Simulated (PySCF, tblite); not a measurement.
# C6H12GeN2: geometry, infrared bands and NMR shifts

What infrared bands and NMR shifts should C6H12GeN2 (`N#C/C=C/CCC[NH][GeH3]`) show?

The runs use tblite 0.8.0 and PySCF 2.14.0, with density-fitted response routines of our own; the level of theory stands in each step. All values are computed, except where a source is named. Atoms are numbered from 0 throughout.

## (1) Starting geometry

21 atoms, charge 0, multiplicity 1; geometry from: force field or distance geometry start.

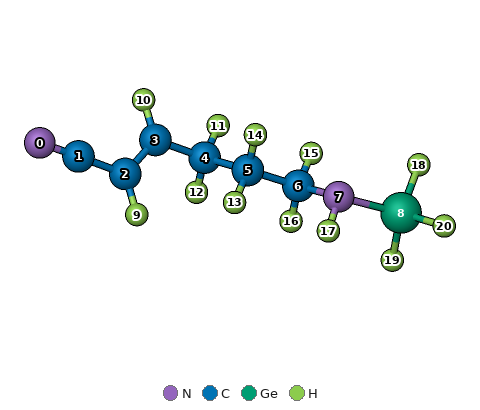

The starting geometry (nitrogen purple, carbon blue, germanium teal, hydrogen green), atoms numbered.

## (2) Relaxing the molecule with GFN2-xTB

Job settings and geometry (Å):

```
{"job": {"kind": "relax", "xc": "GFN2-xTB", "basis": "xTB"}, "charge": 0, "multiplicity": 1}
N      5.604000     0.390000    -1.349600
C      4.542300     0.155700    -0.931900
C      3.253900    -0.153400    -0.388900
C      2.491200     0.817300     0.139900
C      1.135100     0.513900     0.730100
C      0.114400     0.205900    -0.385800
C     -1.270500    -0.048900     0.199500
N     -2.218100    -0.317800    -0.868800
Ge    -3.923700    -0.543300    -0.130900
H      2.883000    -1.172100    -0.433000
H      2.866100     1.823200     0.205900
H      0.791200     1.402500     1.296400
H      1.203700    -0.338700     1.439500
H      0.451200    -0.692300    -0.954000
H      0.061000     1.075900    -1.083900
H     -1.596200     0.851400     0.782000
H     -1.222900    -0.916000     0.904200
H     -1.975300    -1.245700    -1.308400
H     -4.358800     0.774500     0.579800
H     -3.897200    -1.696800     0.904000
H     -4.943300    -0.868500    -1.253400
```

The run is started by

```sh
> OMP_NUM_THREADS=1 python probes_run.py task.json out
```

This one command runs all jobs of the session in turn.

The program printed:

```text
step      E/eV     max force
  0    -725.22208    2.226
  1    -725.27211    5.238
  2    -725.38311    1.506
  3    -725.43663    0.681
  4    -725.46062    0.370
  5    -725.47138    0.254
  6    -725.48065    0.235
  7    -725.49129    0.357
  8    -725.49877    0.354
  9    -725.50717    0.252
 10    -725.51457    0.176
 11    -725.52077    0.167
 12    -725.52435    0.143
 13    -725.52689    0.115
 14    -725.52946    0.113
 15    -725.53183    0.127
 16    -725.53371    0.120
 17    -725.53505    0.080
 18    -725.53617    0.070
 19    -725.53734    0.081
 20    -725.53848    0.082
 21    -725.53951    0.084
 22    -725.54052    0.080
 23    -725.54172    0.126
 24    -725.54340    0.183
 25    -725.54557    0.186
 26    -725.54796    0.135
 27    -725.55042    0.140
 28    -725.55304    0.131
 29    -725.55595    0.192
 30    -725.55902    0.171
 31    -725.56164    0.100
 32    -725.56359    0.097
 33    -725.56532    0.099
 34    -725.56703    0.101
 35    -725.56852    0.099
 36    -725.56971    0.073
 37    -725.57067    0.086
 38    -725.57160    0.097
 39    -725.57258    0.077
 40    -725.57349    0.078
 41    -725.57433    0.084
 42    -725.57530    0.104
 43    -725.57658    0.115
 44    -725.57823    0.116
 45    -725.58017    0.121
 46    -725.58216    0.114
 47    -725.58396    0.116
 48    -725.58603    0.098
 49    -725.58827    0.105
 50    -725.59003    0.106
 51    -725.59152    0.085
 52    -725.59293    0.108
 53    -725.59413    0.123
 54    -725.59566    0.125
 55    -725.59707    0.092
 56    -725.59794    0.067
 57    -725.59871    0.067
 58    -725.59939    0.073
 59    -725.60012    0.071
 60    -725.60083    0.065
 61    -725.60148    0.068
 62    -725.60211    0.067
 63    -725.60269    0.078
 64    -725.60330    0.074
 65    -725.60391    0.043
 66    -725.60460    0.054
 67    -725.60494    0.061
 68    -725.60534    0.050
 69    -725.60558    0.039
 70    -725.60581    0.036
 71    -725.60602    0.038
 72    -725.60620    0.035
 73    -725.60634    0.031
 74    -725.60646    0.027
 75    -725.60659    0.031
 76    -725.60676    0.032
 77    -725.60696    0.039
 78    -725.60722    0.041
 79    -725.60750    0.034
 80    -725.60782    0.041
 81    -725.60821    0.048
 82    -725.60873    0.060
 83    -725.60937    0.058
 84    -725.61006    0.051
 85    -725.61071    0.061
 86    -725.61134    0.100
 87    -725.61209    0.091
 88    -725.61342    0.101
 89    -725.61438    0.093
 90    -725.61548    0.091
 91    -725.61695    0.143
 92    -725.61875    0.151
 93    -725.62026    0.119
 94    -725.61999    0.228
 95    -725.62155    0.073
 96    -725.62194    0.073
 97    -725.62310    0.067
 98    -725.62353    0.056
 99    -725.62403    0.059
100    -725.62434    0.051
101    -725.62468    0.048
102    -725.62506    0.048
103    -725.62535    0.033
104    -725.62554    0.042
105    -725.62563    0.067
106    -725.62571    0.031
107    -725.62578    0.026
108    -725.62590    0.018
109    -725.62597    0.022
110    -725.62609    0.028
111    -725.62618    0.024
112    -725.62625    0.017
113    -725.62631    0.014
114    -725.62635    0.014
115    -725.62640    0.014
116    -725.62645    0.013
117    -725.62649    0.016
118    -725.62653    0.015
119    -725.62657    0.011
120    -725.62660    0.012
121    -725.62664    0.013
122    -725.62669    0.014
123    -725.62674    0.016
124    -725.62680    0.016
125    -725.62685    0.014
126    -725.62689    0.011
127    -725.62691    0.011
128    -725.62693    0.012
129    -725.62695    0.015
130    -725.62697    0.011
131    -725.62699    0.011
132    -725.62701    0.012
133    -725.62703    0.013
134    -725.62707    0.015
135    -725.62711    0.014
136    -725.62715    0.011
137    -725.62718    0.014
138    -725.62721    0.016
139    -725.62724    0.019
140    -725.62728    0.015
141    -725.62732    0.015
142    -725.62736    0.016
143    -725.62740    0.014
144    -725.62743    0.012
145    -725.62746    0.009
```

Relaxation path: (not every step is listed)

```csv
step,energy from step 0 (eV),largest force (eV/Å)
0,0.0000,2.2262
1,-0.0500,5.2383
2,-0.1610,1.5056
3,-0.2146,0.6807
4,-0.2385,0.3703
5,-0.2493,0.2535
6,-0.2586,0.2348
7,-0.2692,0.3573
8,-0.2767,0.3537
21,-0.3174,0.0837
34,-0.3450,0.1012
47,-0.3619,0.1157
60,-0.3787,0.0652
73,-0.3843,0.0306
86,-0.3893,0.0998
99,-0.4019,0.0586
112,-0.4042,0.0170
125,-0.4048,0.0141
138,-0.4051,0.0164
140,-0.4052,0.0149
141,-0.4052,0.0152
142,-0.4053,0.0161
143,-0.4053,0.0145
144,-0.4053,0.0124
145,-0.4054,0.0095
```

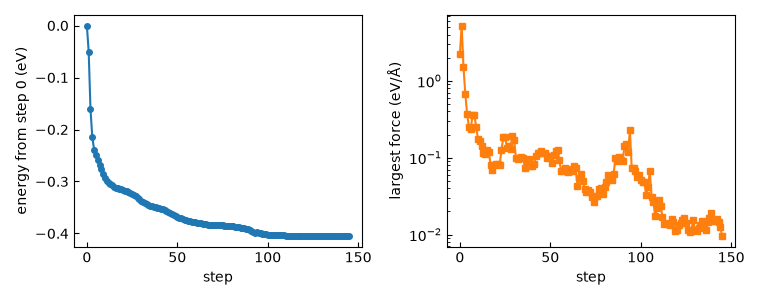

Energy and largest force along the relaxation.

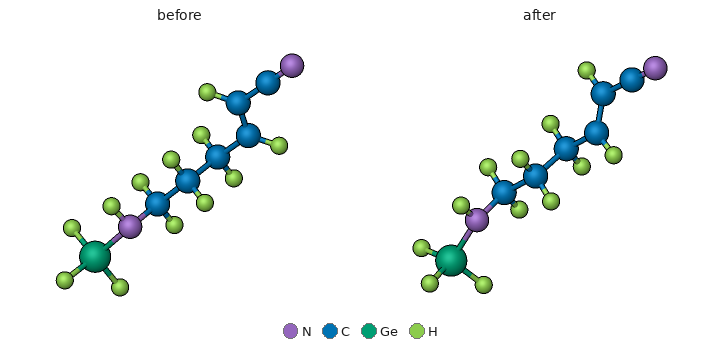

Before and after, at one scale.

Close pairs (by a distance rule), those that changed most:

```csv
bond,before (Å),after (Å),change (Å)
Ge8–H18,1.559,1.494,-0.065
N7–Ge8,1.872,1.807,-0.065
Ge8–H20,1.551,1.490,-0.061
N7–H17,1.055,1.011,-0.044
Ge8–H19,1.550,1.510,-0.040
C6–H15,1.121,1.095,-0.026
C5–H14,1.117,1.091,-0.025
C1–C2,1.432,1.407,-0.025
```

The next job starts from the end point, and lists it.

## (3) Vibrational analysis with GFN2-xTB

Job settings and geometry (Å):

```
{"job": {"kind": "ir", "xc": "GFN2-xTB", "basis": "xTB"}, "charge": 0, "multiplicity": 1}
N      5.654871     0.791193    -1.380759
C      4.717512     0.468893    -0.803306
C      3.574549     0.058997    -0.092044
C      2.415673     0.714292    -0.152286
C      1.183043     0.307359     0.575560
C      0.027566     0.058364    -0.399020
C     -1.247304    -0.361761     0.332145
N     -2.343759    -0.515847    -0.603646
Ge    -4.072018    -0.294311    -0.124335
H      3.698930    -0.829642     0.514252
H      2.330931     1.595987    -0.774702
H      0.893530     1.109931     1.260684
H      1.370019    -0.592813     1.165194
H      0.310756    -0.726098    -1.105385
H     -0.179466     0.964358    -0.971074
H     -1.533469     0.416208     1.046962
H     -1.050495    -1.281586     0.902781
H     -2.153217    -1.256362    -1.265507
H     -4.150538     1.076351     0.464748
H     -4.607028    -1.273420     0.893068
H     -4.849007    -0.413149    -1.390519
```

The program printed:

```text
mode    cm-1     km/mol
  1      28.0      1.15
  2      33.9      0.92
  3      71.6      1.23
  4      84.6      3.01
  5     100.6      1.50
  6     118.9      2.72
  7     161.4      3.40
  8     188.5      2.92
  9     211.7      0.69
 10     285.0      3.09
 11     372.7      4.00
 12     410.2      7.13
 13     498.6     19.28
 14     528.2    120.95
 15     537.0     96.13
 16     559.9     39.88
 17     587.5     70.99
 18     690.1    136.83
 19     754.5      3.60
 20     770.9    253.71
 21     785.1     14.44
 22     816.0    216.52
 23     856.6    130.98
 24     873.6      4.78
 25     982.2     13.43
 26     998.2     19.96
 27    1050.9      3.53
 28    1062.5      1.31
 29    1075.4     10.52
 30    1101.2     44.76
 31    1115.8     31.81
 32    1141.8     29.58
 33    1211.8     11.14
 34    1239.1      0.57
 35    1257.3      4.05
 36    1277.5      1.95
 37    1278.0      3.07
 38    1322.9      1.22
 39    1346.9     17.15
 40    1367.2     34.06
 41    1470.0      1.44
 42    1485.7      0.18
 43    1491.1      1.24
 44    1673.8     92.25
 45    1908.1    345.18
 46    2030.2    336.11
 47    2093.8    452.67
 48    2372.6    226.19
 49    2848.1     81.00
 50    2938.7     29.29
 51    2947.8     13.15
 52    2971.2     66.82
 53    2980.0     15.76
 54    2993.9     49.34
 55    3047.8      4.75
 56    3065.7     42.26
 57    3397.0      6.42
```

Which atoms move in the most intense modes:

```csv
cm⁻¹,km/mol,atoms
690,136.8,"N7 46 %, H17 19 %, Ge8 10 %"
771,253.7,"H18 44 %, H20 39 %, H19 10 %"
816,216.5,"H20 52 %, H19 27 %, H18 18 %"
857,131.0,"H19 42 %, H18 37 %"
1908,345.2,H19 93 %
2030,336.1,"H18 67 %, H20 27 %"
2094,452.7,"H20 69 %, H18 29 %"
2373,226.2,"C1 60 %, N0 39 %"
```

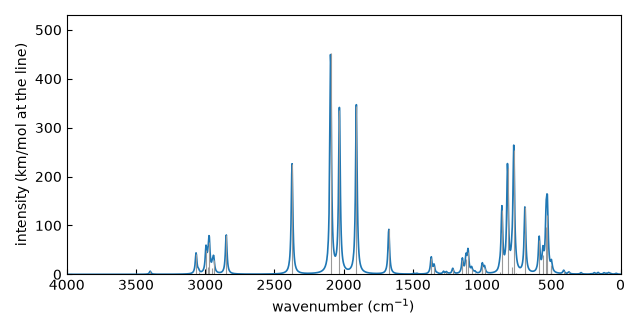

The infrared spectrum from these modes, unscaled. Lines are broadened to a width of 14 cm⁻¹ (Lorentzian).

## (4) Nuclear shieldings: PBE0/pcSseg-1

The job, as its differences from that of step 3:

```diff
@@ -1,2 +1,2 @@
-{"job": {"kind": "ir", "xc": "GFN2-xTB", "basis": "xTB"}, "charge": 0, "multiplicity": 1}
+{"job": {"kind": "nmr", "xc": "PBE0", "basis": "pcSseg-1"}, "charge": 0, "multiplicity": 1}
 N      5.654871     0.791193    -1.380759
```

With the program's defaults for keys left out, this is: GIAO PBE0/pcSseg-1 NMR shielding, non-relativistic, gas phase.

The program printed:

```text
coarse grid: 78400 points
cycle   1  E = -2421.2789821803  dE =  4.012e-01  |g| = 9.804e-01  |ddm| = 4.253e+00
cycle   2  E = -2421.1212034716  dE =  1.578e-01  |g| = 1.270e+00  |ddm| = 1.486e+00
cycle   3  E = -2421.3515478125  dE = -2.303e-01  |g| = 3.934e-01  |ddm| = 1.141e+00
cycle   4  E = -2421.3828515991  dE = -3.130e-02  |g| = 9.892e-02  |ddm| = 3.034e-01
cycle   5  E = -2421.3844606458  dE = -1.609e-03  |g| = 3.154e-02  |ddm| = 9.357e-02
cycle   6  E = -2421.3846728595  dE = -2.122e-04  |g| = 5.657e-03  |ddm| = 2.976e-02
cycle   7  E = -2421.3846782838  dE = -5.424e-06  |g| = 1.352e-03  |ddm| = 6.025e-03
final grid: 166736 points
cycle   8  E = -2421.3847641535  dE = -4.451e-08  |g| = 1.411e-03  |ddm| = 3.329e-03
cycle   9  E = -2421.3847639279  dE =  2.257e-07  |g| = 1.764e-03  |ddm| = 2.771e-03
cycle  10  E = -2421.3847645979  dE = -6.700e-07  |g| = 2.742e-04  |ddm| = 1.531e-03
cycle  11  E = -2421.3847646129  dE = -1.507e-08  |g| = 8.798e-05  |ddm| = 2.640e-04
cycle  12  E = -2421.3847646146  dE = -1.634e-09  |g| = 1.476e-05  |ddm| = 6.319e-05
cycle  13  E = -2421.3847646146  dE = -4.138e-11  |g| = 3.520e-06  |ddm| = 1.375e-05
converged SCF energy = -2421.3847646146

GIAO shielding tensors (ppm)
atom      isotropic    diamagn.    paramagn.     s11        s22        s33       span
  0 N      -47.795     338.604    -386.399   -201.171   -180.928    238.714    439.885
  1 C       64.574     256.100    -191.526    -51.658    -47.951    293.332    344.990
  2 C       81.405     251.406    -170.000    -19.930    110.749    153.397    173.327
  3 C       20.847     255.220    -234.373   -108.450     18.033    152.959    261.409
  4 C      149.201     248.409     -99.208    131.495    149.871    166.237     34.743
  5 C      147.115     251.073    -103.958    124.516    143.702    173.127     48.611
  6 C      134.362     247.515    -113.153    109.347    127.769    165.971     56.623
  7 N      247.041     323.332     -76.291    206.110    239.548    295.464     89.354
  8 Ge    1469.406    2753.913   -1284.507   1335.560   1409.892   1662.766    327.206
  9 H       26.320      28.729      -2.409     23.371     25.633     29.955      6.584
 10 H       24.753      31.934      -7.181     20.724     24.108     29.429      8.705
 11 H       29.483      32.019      -2.536     24.987     29.544     33.919      8.932
 12 H       29.667      33.469      -3.802     25.364     30.182     33.455      8.091
 13 H       30.436      34.643      -4.207     26.042     31.896     33.368      7.326
 14 H       29.885      34.302      -4.417     25.730     30.941     32.985      7.255
 15 H       29.210      33.743      -4.532     23.553     31.017     33.062      9.508
 16 H       28.495      32.869      -4.374     22.425     29.495     33.564     11.139
 17 H       32.279      33.905      -1.626     21.811     32.624     42.403     20.592
 18 H       27.499      28.586      -1.087     20.541     23.700     38.257     17.716
 19 H       27.006      27.353      -0.347     19.954     22.151     38.913     18.960
 20 H       27.433      27.648      -0.216     20.462     22.820     39.016     18.554
```

Run time: 3.6 min. Hardware: 1 thread of AMD EPYC, shared host; peak memory 1.1 GiB.

The references, computed at this level on geometries of the same kind, shield at (ppm): ¹H TMS 31.72, ¹³C TMS 186.9, ¹⁵N NH3 267.7, ⁷³Ge GeMe4 1331. Their shielding less the atom's gives the shift. The references are single molecules in the gas phase, so shifts against H2O, NH3, PH3, H3PO4 or CFCl3 are not on the usual liquid scales and can be off by tens of ppm. Atoms listed in one row are averaged.

```csv
atoms,environment,σ (ppm),δ (ppm)
C3,alkene CH,20.8,166.1
C1,nitrile carbon,64.6,122.4
C2,alkene CH,81.4,105.5
C6,sp3 CH2 bonded to N,134.4,52.6
C5,sp3 CH2,147.1,39.8
C4,allylic sp3 CH2,149.2,37.7
H10,hydrogen on an alkene CH,24.75,6.96
H9,hydrogen on an alkene CH,26.32,5.40
"H18, H19, H20",hydrogen on a germanium bonded to N,27.31,4.40
"H15, H16",hydrogen on an sp3 CH2 bonded to N,28.85,2.86
"H11, H12",hydrogen on an allylic sp3 CH2,29.58,2.14
"H13, H14",hydrogen on an sp3 CH2,30.16,1.56
H17,"hydrogen on a nitrogen bonded to C, Ge",32.28,-0.56
N0,nitrile nitrogen,-47.8,315.5
N7,"nitrogen bonded to C, Ge, H",247.0,20.7
Ge8,"germanium bonded to N, 3 H",1469,-138
```

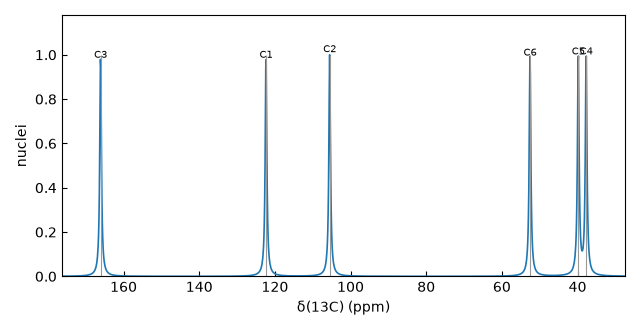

¹³C lines at the computed shifts, without couplings. Lines are broadened to a width of 0.51 ppm (Lorentzian).

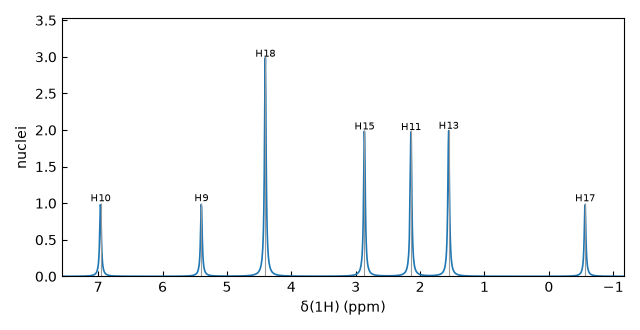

¹H lines at the computed shifts, without couplings. Lines are broadened to a width of 0.03 ppm (Lorentzian).

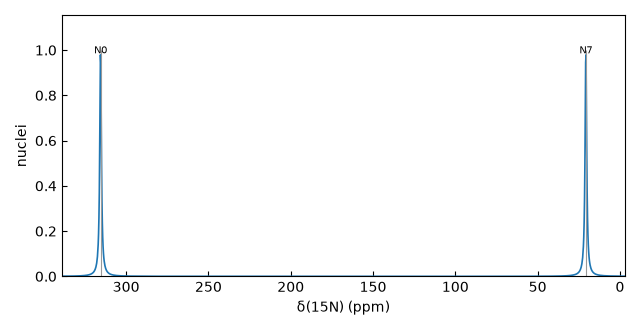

¹⁵N lines at the computed shifts, without couplings. Lines are broadened to a width of 1 ppm (Lorentzian).

Charges from the same density, by scheme (e):

```csv
atoms,Mulliken,IAO,Hirshfeld,ESP fit
N0,-0.25,-0.25,-0.23,-0.48
C1,0.10,0.14,0.07,0.48
C2,-0.13,-0.21,-0.04,-0.47
C3,-0.10,-0.07,0.01,-0.02
C4,-0.18,-0.26,-0.06,-0.01
C5,-0.26,-0.25,-0.07,-0.02
C6,0.04,-0.13,-0.02,0.25
N7,-0.75,-0.65,-0.25,-0.79
Ge8,0.44,0.63,0.35,0.42
```

Mulliken charges:

N0 -0.25; C1 0.10; C2 -0.13; C3 -0.10; C4 -0.18; C5 -0.26; C6 0.04; N7 -0.75; Ge8 0.44; H9 0.14; H10 0.13; H11 0.14; H12 0.12; H13 0.12; H14 0.13; H15 0.11; H16 0.11; H17 0.19; H18 -0.03; H19 -0.05; H20 -0.02

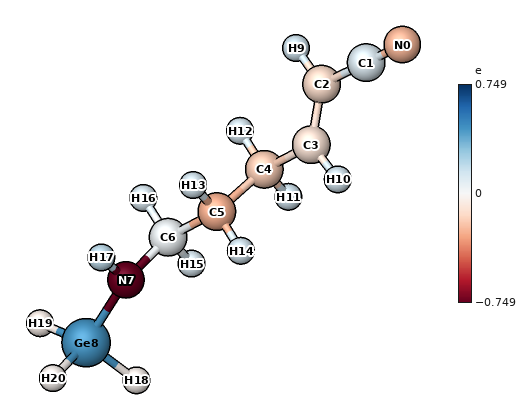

Mulliken charges, as colours on the atoms.

Mayer bond orders: N0–C1 3.01, C1–C2 1.07, C2–C3 1.80, C3–C4 1.06, C4–C5 1.01, C5–C6 1.03, C6–N7 0.95, N7–Ge8 0.91.

Orbitals, density, ELF and potential are computed afterwards from the orbital file.

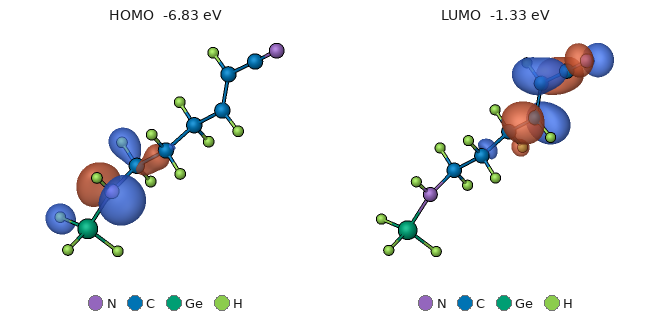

Frontier orbitals at PBE0/pcSseg-1; each surface holds 70 % of the orbital's density, blue and red mark the sign.

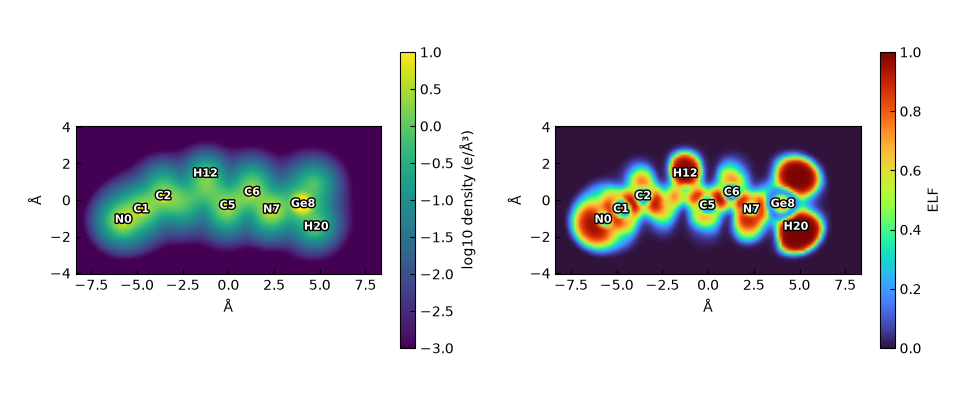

Density (left) and ELF (right) in a plane through or near 9 of the atoms.

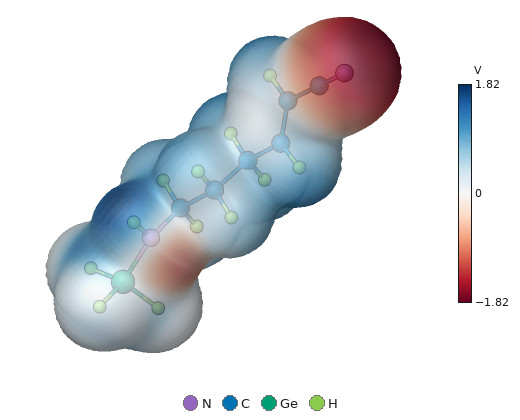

The potential that a unit positive charge feels on the 0.002 e/bohr³ surface, from -1.82 V near N0 to 1.45 V near H17.

## (5) Outcome

| quantity | value |
| --- | --- |
| strongest single infrared mode (GFN2-xTB) | 2094 cm⁻¹, 453 km/mol |
| zero-point energy (GFN2-xTB) | 101.3 kcal/mol |
| ¹³C shifts against TMS (PBE0/pcSseg-1) | 166.1, 122.4, 105.5, 52.6, 39.8, 37.7 ppm |
| ¹H shifts against TMS (PBE0/pcSseg-1, means over atoms taken as alike) | 6.96, 5.40, 4.40, 2.86, 2.14, 1.56, -0.56 ppm |
| ¹⁵N shifts against NH3 (PBE0/pcSseg-1) | 315.5, 20.7 ppm |
| ⁷³Ge shifts against GeMe4 (PBE0/pcSseg-1) | -138 ppm |
| surface potential, least and greatest | -1.82 V and 1.45 V |

**Reading.** Over 145 steps the energy fell by 0.405 eV; of the close pairs, Ge8–H18 changed most, 1.559 to 1.494 Å. No mode is imaginary among the 57: a minimum at this level. The strongest single mode, at 2094 cm⁻¹, moves mainly H20. GFN2-xTB is a fitted tight-binding method: band positions and strengths are rough. Its intensities can rank the bands wrongly. At PBE0/pcSseg-1: Shielding is most anisotropic at N0 (span 440 ppm, paramagnetic term -386 ppm). At PBE0/pcSseg-1, counted by nearest atom on the grid, the HOMO lies on N7 61 %; H16, H17, H19 about 8 % each, the LUMO on C3 33 %; C2 20 %. Spin-orbit coupling is left out, which matters for shieldings and couplings at and beside the heavy atoms.
